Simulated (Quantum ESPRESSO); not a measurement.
# 1T-SnSSe, 1 layer, stepped through the field along the normal, part 2 of 4

Aim: how the results for 1T-SnSSe, 1 layer change with the field along the normal.

Quantum ESPRESSO 7.5; plane-wave DFT, PBE, GBRV ultrasoft pseudopotentials.

So far. Step 2 (Relaxing cell and ions of the reference):  The last row is no step: it is a fresh SCF in the final cell with a new plane-wave basis, +12 meV from the row before, a sign that the cell is biased by the basis (Pulay stress).

### 3. SCF with pw.x, 0 V/Å

The self-consistent run of this member.

Level of this step: plane-wave DFT, PBE, GBRV ultrasoft pseudopotentials (Quantum ESPRESSO 7.5).

The input, m0.scf.in:

```
&control
  prefix = 'm0.scf'
  outdir = './out'
  pseudo_dir = './pseudo'
  calculation = 'scf'
  tprnfor = .true.
  tefield = .true.
  dipfield = .true.
/
&system
  ibrav = 0
  nat = 3
  ntyp = 3
  ecutwfc = 40
  ecutrho = 200
  occupations = 'smearing'
  smearing = 'fd'
  degauss = 0.002
  edir = 3
  emaxpos = 0.97
  eopreg = 0.04
  eamp = 0.0
  nbnd = 19
/
&electrons
  conv_thr = 1e-09
  mixing_beta = 0.4
  electron_maxstep = 120
  mixing_mode = 'plain'
/
ATOMIC_SPECIES
  Se  78.9710  se_pbe_v1.uspp.F.UPF
  Sn  118.7100  sn_pbe_v1.4.uspp.F.UPF
  S   32.0600  s_pbe_v1.4.uspp.F.UPF
CELL_PARAMETERS angstrom
  3.72505982100000 0.00000000000000 0.00000000000000
  -1.86252991000000 3.22599643500000 0.00000000000000
  0.00000000000000 0.00000000000000 19.04787102000000
ATOMIC_POSITIONS crystal
  Se  0.666666666700 0.333333333300 0.419577493900
  Sn  0.000000000000 0.000000000000 0.505032158500
  S   0.333333333300 0.666666666700 0.582189444300
K_POINTS automatic
  6 6 1 0 0 0
```

Started as:

```bash
$ OMP_NUM_THREADS=1 mpirun -n 4 pw.x -nk 2 -in m0.scf.in > m0.scf.out
```

The log of the run:

```text
[banner, memory and clock lines left out]
Program PWSCF v.7.5 starts
[citation notice left out]

[...]
bravais-lattice index     =            0
     lattice parameter (alat)  =       7.0393  a.u.
     unit-cell volume          =    1544.6859 (a.u.)^3
     number of atoms/cell      =            3
     number of atomic types    =            3
     number of electrons       =        26.00
     number of Kohn-Sham states=           19
     kinetic-energy cutoff     =      40.0000  Ry
     charge density cutoff     =     200.0000  Ry
     scf convergence threshold =      1.0E-09
     mixing beta               =       0.4000
     number of iterations used =            8  plain     mixing
     Exchange-correlation=  SLA  PW   PBX  PBC
                           (   1   4   3   4   0   0   0)

[...]
PseudoPot. # 1 for Se read from file:
     ./pseudo/se_pbe_v1.uspp.F.UPF
     Pseudo is Ultrasoft + core correction, Zval =  6.0
     Generated by new atomic code, or converted to UPF format
     Using radial grid of  877 points,  6 beta functions with:
                l(1) =   0
                l(2) =   0
                l(3) =   1
                l(4) =   1
                l(5) =   2
                l(6) =   2
     Q(r) pseudized with  8 coefficients,  rinner =    1.300   1.300   1.300
                                                       1.300   1.300

     PseudoPot. # 2 for Sn read from file:
     ./pseudo/sn_pbe_v1.4.uspp.F.UPF
     Pseudo is Ultrasoft + core correction, Zval = 14.0
     Generated by new atomic code, or converted to UPF format
     Using radial grid of  891 points,  6 beta functions with:
                l(1) =   0
                l(2) =   0
                l(3) =   1
                l(4) =   1
                l(5) =   2
                l(6) =   2
     Q(r) pseudized with  8 coefficients,  rinner =    1.350   1.350   1.350
                                                       1.350   1.350

     PseudoPot. # 3 for S  read from file:
     ./pseudo/s_pbe_v1.4.uspp.F.UPF
     Pseudo is Ultrasoft + core correction, Zval =  6.0
     Generated by new atomic code, or converted to UPF format
     Using radial grid of  907 points,  6 beta functions with:
                l(1) =   0
                l(2) =   0
                l(3) =   1
                l(4) =   1
                l(5) =   2
                l(6) =   2
     Q(r) pseudized with  8 coefficients,  rinner =    1.300   1.300   1.300
                                                       1.300   1.300

     atomic species   valence    mass     pseudopotential
     Se                6.00    78.97100     Se( 1.00)
     Sn               14.00   118.71000     Sn( 1.00)
     S                 6.00    32.06000     S ( 1.00)

     No symmetry found

[...]
number of k points=    20  Fermi-Dirac smearing, width (Ry)=  0.0020
[...]
Dense  grid:    73663 G-vectors     FFT dimensions: (  32,  32, 180)

     Smooth grid:    52807 G-vectors     FFT dimensions: (  30,  30, 150)

     Initial potential from superposition of free atoms

     starting charge      24.9998, renormalised to      26.0000

     negative rho (up, down):  2.133E-04 0.000E+00

     Adding external electric field

     Computed dipole along edir(3) :
        Dipole                0.0716 Ry au,          0.1819 Debye
        Dipole field          0.0006 Ry au,

        Potential amp.       -0.0402 Ry
        Total length         34.5554 bohr

     Starting wfcs are   17 randomized atomic wfcs +    2 random wfcs

     per-process dynamical memory:    42.9 Mb

     Self-consistent Calculation

     iteration #  1     ecut=    40.00 Ry     beta= 0.40
     Davidson diagonalization with overlap
     ethr =  1.00E-02,  avg # of iterations =  7.6

     negative rho (up, down):  1.845E-04 0.000E+00

     Adding external electric field

     Computed dipole along edir(3) :
        Dipole               -0.1581 Ry au,         -0.4018 Debye
        Dipole field         -0.0013 Ry au,

        Potential amp.        0.0889 Ry
        Total length         34.5554 bohr

     total energy              =    -226.92780116 Ry
     estimated scf accuracy    <       0.50642298 Ry

     iteration #  2     ecut=    40.00 Ry     beta= 0.40
[...]
negative rho (up, down):  1.976E-04 0.000E+00

[...]
Dipole                0.2487 Ry au,          0.6322 Debye
[...]
total energy              =    -226.98153324 Ry
     estimated scf accuracy    <       0.11267791 Ry

     iteration #  3     ecut=    40.00 Ry     beta= 0.40
[...]
negative rho (up, down):  2.094E-04 0.000E+00

[...]
Dipole               -0.1093 Ry au,         -0.2779 Debye
[...]
total energy              =    -226.97914743 Ry
     estimated scf accuracy    <       0.24508157 Ry

     iteration #  4     ecut=    40.00 Ry     beta= 0.40
[...]
negative rho (up, down):  2.193E-04 0.000E+00

[...]
Dipole               -0.0460 Ry au,         -0.1168 Debye
[...]
total energy              =    -227.01059240 Ry
     estimated scf accuracy    <       0.01785565 Ry

     iteration #  5     ecut=    40.00 Ry     beta= 0.40
[...]
negative rho (up, down):  2.332E-04 0.000E+00

[...]
Dipole               -0.0388 Ry au,         -0.0987 Debye
[...]
total energy              =    -227.01205486 Ry
     estimated scf accuracy    <       0.00127737 Ry

     iteration #  6     ecut=    40.00 Ry     beta= 0.40
[...]
negative rho (up, down):  2.386E-04 0.000E+00

[...]
Dipole               -0.0441 Ry au,         -0.1122 Debye
[...]
total energy              =    -227.01221564 Ry
     estimated scf accuracy    <       0.00015422 Ry

[...]
iteration #  9     ecut=    40.00 Ry     beta= 0.40
[...]
negative rho (up, down):  2.444E-04 0.000E+00

[...]
Dipole               -0.0419 Ry au,         -0.1064 Debye
[...]
total energy              =    -227.01227580 Ry
     estimated scf accuracy    <       0.00000032 Ry

     iteration # 10     ecut=    40.00 Ry     beta= 0.40
[...]
negative rho (up, down):  2.450E-04 0.000E+00

[...]
Dipole               -0.0418 Ry au,         -0.1063 Debye
[...]
total energy              =    -227.01227588 Ry
     estimated scf accuracy    <       0.00000001 Ry

     iteration # 11     ecut=    40.00 Ry     beta= 0.40
[...]
negative rho (up, down):  2.454E-04 0.000E+00

[...]
Dipole               -0.0419 Ry au,         -0.1064 Debye
[...]
total energy              =    -227.01227590 Ry
     estimated scf accuracy    <          5.6E-09 Ry

     iteration # 12     ecut=    40.00 Ry     beta= 0.40
[...]
negative rho (up, down):  2.461E-04 0.000E+00

[...]
Dipole               -0.0418 Ry au,         -0.1063 Debye
[...]
End of self-consistent calculation

          k = 0.0000 0.0000 0.0000 (  6583 PWs)   bands (ev):

   -23.2641 -23.2641 -23.2240 -23.2059 -23.2059 -15.7745 -14.2570  -7.6185
    -3.3522  -2.9732  -2.9732  -2.0112  -2.0112  -0.2706   1.3264   2.8175
     2.8175   3.4877   3.8121

          k = 0.0000 0.1925 0.0000 (  6570 PWs)   bands (ev):

   -23.2767 -23.2511 -23.2175 -23.2117 -23.2054 -15.4887 -14.0568  -7.7052
    -4.4535  -3.4774  -3.3810  -3.1575  -2.1077   0.3247   2.0401   3.0812
     3.3695   3.9128   4.1970

[...]
the Fermi energy is    -1.5754 ev

!    total energy              =    -227.01227590 Ry
     estimated scf accuracy    <          2.5E-10 Ry
     smearing contrib. (-TS)   =      -0.00000000 Ry
     internal energy E=F+TS    =    -227.01227590 Ry

     The total energy is F=E-TS. E is the sum of the following terms:
     one-electron contribution =    -791.06653624 Ry
     hartree contribution      =     402.25998264 Ry
     xc contribution           =     -81.20881109 Ry
     ewald contribution        =     243.00307455 Ry
     electric field correction =       0.00001424 Ry

     convergence has been achieved in  12 iterations

     negative rho (up, down):  2.461E-04 0.000E+00

     Forces acting on atoms (cartesian axes, Ry/au):

     atom    1 type  1   force =     0.00000047    0.00000024   -0.00286040
     atom    2 type  2   force =    -0.00000102   -0.00000066   -0.00015521
     atom    3 type  3   force =     0.00000055    0.00000042    0.00301561

     Total force =     0.004159     Total SCF correction =     0.000022

[...]
```

Wall time 27 s (4 MPI ranks of Intel Xeon Platinum 8488C (Sapphire Rapids), shared host); peak memory 0.54 GiB.

Read from the output:

* free energy: -3088.6594 eV
* Fermi energy: -1.575 eV
* dipole along the normal: -0.02213 e·Å
* valence top, on the run's zero: -2.011 eV
* conduction bottom, on the run's zero: -1.131 eV
* gap by band count: 0.8805 eV

### 4. Potential by pp.x, 0 V/Å

plot_num = 11 writes the bare and Hartree potential, from which vacuum levels or, in a crystal, the mean potential are read.

The input, m0.pot.in:

```
&inputpp
  prefix = 'm0.scf'
  outdir = './out'
  filplot = 'm0.pot.dat'
  plot_num = 11
/
```

Started as:

```bash
$ OMP_NUM_THREADS=1 mpirun -n 4 pp.x -in m0.pot.in > m0.pot.out
```

The log of the run:

```text
[banner, memory and clock lines left out]
Program POST-PROC v.7.5 starts

          URL

     ./out/m0.scf.save/

     IMPORTANT: XC functional enforced from input :
     Exchange-correlation= PBE
                           (   1   4   3   4   0   0   0)
     Any further DFT definition will be discarded
     Please, verify this is what you really want

     negative rho (up, down):  2.461E-04 0.000E+00

     Adding external electric field

     Computed dipole along edir(3) :
        Dipole               -0.0418 Ry au,         -0.1063 Debye
        Dipole field         -0.0003 Ry au,

        Potential amp.        0.0235 Ry
        Total length         34.5554 bohr

     Calling punch_plot, plot_num =  11

     Adding external electric field

     Computed dipole along edir(3) :
        Dipole               -0.0418 Ry au,         -0.1063 Debye
        Dipole field         -0.0003 Ry au,

        Potential amp.        0.0235 Ry
        Total length         34.5554 bohr

     Writing data to file  m0.pot.dat
     Message from routine chdens:
     namelist plot not found or invalid, exiting
```

The job ended after 2.7 s (4 MPI ranks; peak memory 0.2 GiB).

Numbers from this step:

- slope of the potential above: 1.71e-5 eV/Å
- upper vacuum line continued to the top atoms, over the valence top: 6.236 eV
- slope of the potential below: -2.18e-5 eV/Å
- lower vacuum line continued to the bottom atoms, over the valence top: 5.902 eV
- vacuum level at the upper face over the valence top of the mesh: 6.236 eV
- vacuum level at the lower face over the valence top of the mesh: 5.902 eV

Electrostatic potential energy of an electron, with the sawtooth; zero at the highest filled level of the SCF mesh. The potential energy, planar mean by z:

| z (Å) | potential energy, planar mean (eV) |
| --- | --- |
| 0 | 5.99 |
| 1 | 5.90 |
| 2 | 5.90 |
| 3 | 5.90 |
| 4 | 5.90 |
| 5 | 5.90 |
| 6 | 5.79 |
| 7 | 3.64 |
| 8 | -11.3 |
| 9 | -5.96 |
| 10 | -9.29 |
| 11 | -8.67 |
| 12 | 3.96 |
| 13 | 6.13 |
| 14 | 6.23 |
| 15 | 6.24 |
| 16 | 6.24 |
| 17 | 6.24 |
| 18 | 6.24 |

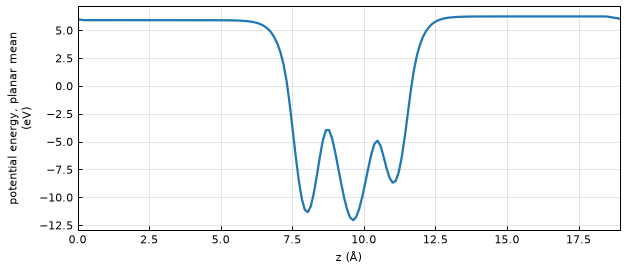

Potential energy, planar mean against z.

(Part 2 of 4 ends here.)

[Logs are printed without paths, hosts, clocks, repeated set-up lines and the standing remarks that a program may print on its own settings, such as how far it seeks lower states.]

[Hosts, paths, dates, database ids (printed as entryN), source tags and the programs' standing remarks are cut or masked in the printed files.]

[Maps of the electrostatic potential energy from the unnamed code leave out the sawtooth potential of an applied field or a dipole correction, so their vacuum need not be flat; planar profiles and work functions include it.]
